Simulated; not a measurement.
# GdB: one candidate of a structure search, part 3 of 3

Where does this trial cell of GdB go when cell and atoms are let free?

DFT PBE, scalar-relativistic, plane waves, PAW.

## Step 4: Relaxation on the finer mesh

The end of the coarse run is made exact in the group found at a tolerance of 0.06 Å and reduced to its primitive cell.

File input.yaml:

```yaml
crystal:
  lattice:
    - [3.6789139326, 0.0, 0.0]
    - [0.0, 3.6789139326, 0.0]
    - [0.0, 0.0, 3.2905359825]
  atoms:
    - { symbol: Gd, position: [0.0, 0.0, 0.5], spin: 7.79 }
    - { symbol: B, position: [0.5, 0.5, 0.5], spin: 0.19 }
basis:
  ecutwfc: 420
kpoints:
  mp_grid: { grid: [16, 16, 16] }
hamiltonian:
  xc: pbe
scf:
  occupations: { method: gaussian, width: 0.1 }
output:
  forces: true
  stress: true
  eigenvalues: true
  populations: true
  write_density: true
  write_potential: true
  elf: true
  volumetric_format: npy
magnetization:
  spin_polarized: true
relax:
  adjacent_minimum: "off"
  f_tol: 0.01
  max_steps: 80
  cell: { stress_tol: 0.05 }
```

Launch:

```
$ dft run input.yaml --threads 1 --pin off --max-ram 2560MiB --backend cpu --events-out ev --progress --plain --runs-dir out
```

The program printed (excerpt; [...] marks lines left out):

```text
Warning: where an SCF of this run starts from atoms to list the orders of its open shells, Gd (site 0, from 0) starts with 6.64 μB on its 4f shell and 0.64 μB on its 5d shell, in the place of the 7.79 μB that the deck gives it: its open shells can hold no more by Hund's first rule. To [...]
Warning: RAYON_NUM_THREADS=1 ignored (pool sized by the plan → 1); use --threads N
[...]
  F+E_penalty+E_count = -9486.06045067 eV   max|allowed force component| = 3.205e-31 eV/Å   (the final SCF, on the basis selected at the relaxed cell)
  cell:  # Å, volume = 44.6361 Å³
    - [3.674291354531284, 2.4986273711767802e-33, -2.398682276329709e-33]
    - [2.4986273711767802e-33, 3.674291354531284, -2.248764634059102e-34]
    - [-2.3242446980927888e-33, -2.0113656041187594e-34, 3.3062774521263543]
  atoms:
    - { symbol: Gd, position: [-1.3240996334928894e-35, 1.0487993815099116e-34, 0.5] }
    - { symbol: B, position: [0.5, 0.5, 0.5] }
--- Löwdin populations: 2 sites ---
  site symbol       q [e]    m [muB]
     0     Gd     17.5608     7.6604
     1      B      3.4159     0.2461
  spilling = 0.001110 (of n_electrons = 21.000000)
```

Wall time 2.8 min (1 thread of Intel Xeon at 2.70GHz, shared host); peak memory 0.82 GiB.

Relaxation path:

| step | energy from step 1 (eV/cell) | largest force component (eV/Å) | pressure (GPa) | volume (Å³) |
| --- | --- | --- | --- | --- |
| 1 | 0.0000 | 0.0000 | -0.10 | 44.54 |
| 2 | -0.0002 | 0.0000 | 0.16 | 44.53 |
| 3 | -0.0002 | 0.0000 | 0.00 | 44.64 |
| 4 | -0.0002 | 0.0000 | 0.00 | 44.64 |

Step 1 is the start. Step 4 repeats the geometry before it on a plane-wave basis chosen anew for that cell, so its energy need not be comparable with the rows above.

|  | before | after | change |
| --- | --- | --- | --- |
| a (Å) | 3.679 | 3.674 | -0.1 % |
| b (Å) | 3.679 | 3.674 | -0.1 % |
| c (Å) | 3.291 | 3.306 | +0.5 % |
| volume (Å³/atom) | 22.27 | 22.32 | +0.2 % |
| shortest distance (Å) | 2.601 | 2.598 | -0.1 % |
| space group (0.01 Å) | P4/mmm | P4/mmm | same |

Forces and stress were held to the start's 16 operations: a distortion of lower symmetry was not tested.

Site by site:

| atom | moment in the atom's sphere (μB) | Löwdin electrons |
| --- | --- | --- |
| Gd1 | 7.08 | 17.56 |
| B2 | 0.18 | 3.42 |

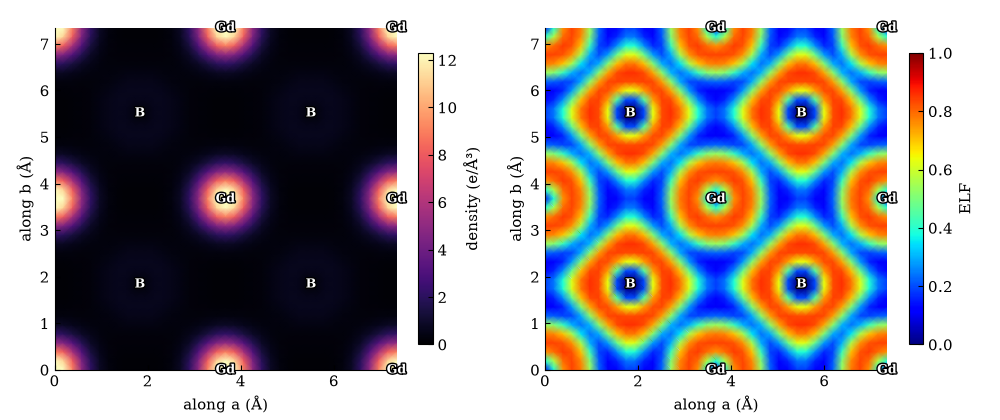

Density (left) and ELF (right) in a lattice plane of the grid's cell (edges 3.67 and 3.67 Å, at 0.500 of the third edge), which holds Gd and B. Only atoms in the plane are labelled. Both are smooth fields of the valence electrons: close to the nuclei they are not physical.

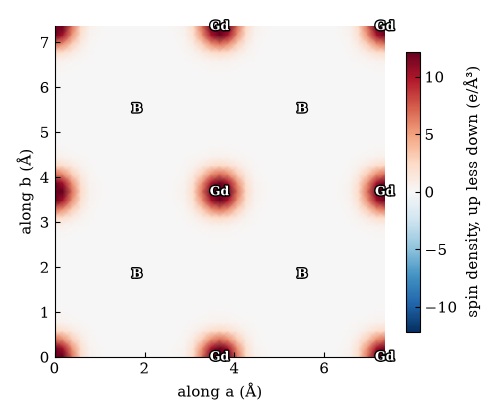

Spin density in a lattice plane of the grid's cell (edges 3.67 and 3.67 Å, at 0.500 of the third edge), which holds Gd and B.

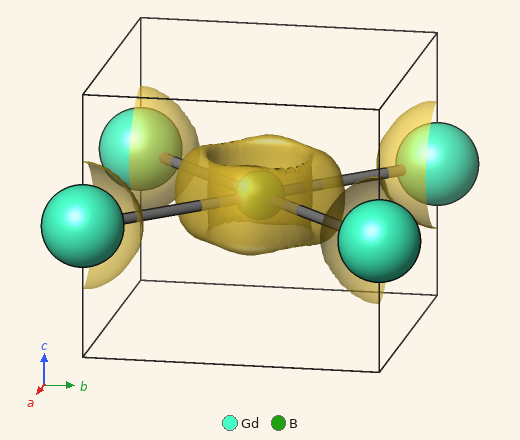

Surface of ELF = 0.80, drawn in one cell.

Outside the cores ELF peaks at 0.86 beside B, off the lines to its neighbours, 0.9 Å from B.

## Step 5: Results

The summary covers parts 1 to 3. Changes of volume or cell count from the first structure of part 1.

| quantity | value |
| --- | --- |
| symmetry at the end (tolerance 0.05 Å) | space group P4/mmm (No. 123) |
| conventional cell | a = 3.674 Å, b = 3.674 Å, c = 3.306 Å, α = 90.00°, β = 90.00°, γ = 90.00° |
| volume | 22.32 Å³/atom |
| energy over the elements | +1.04 eV/atom |
| gap on the mesh | none (metal) |
| total moment | 7.91 μB/cell |

**Reading.** The space group P4/mmm (No. 123) is kept, and the volume per atom grows by 140.5 % from the first guess. With a positive formation energy it can't be a ground state. No finished test with a distortion of lower symmetry is shown, so the end may be a saddle point. Spin-orbit coupling is left out for Gd. The open f shell has no Hubbard U here, which places its levels poorly. Other magnetic orders were not searched.
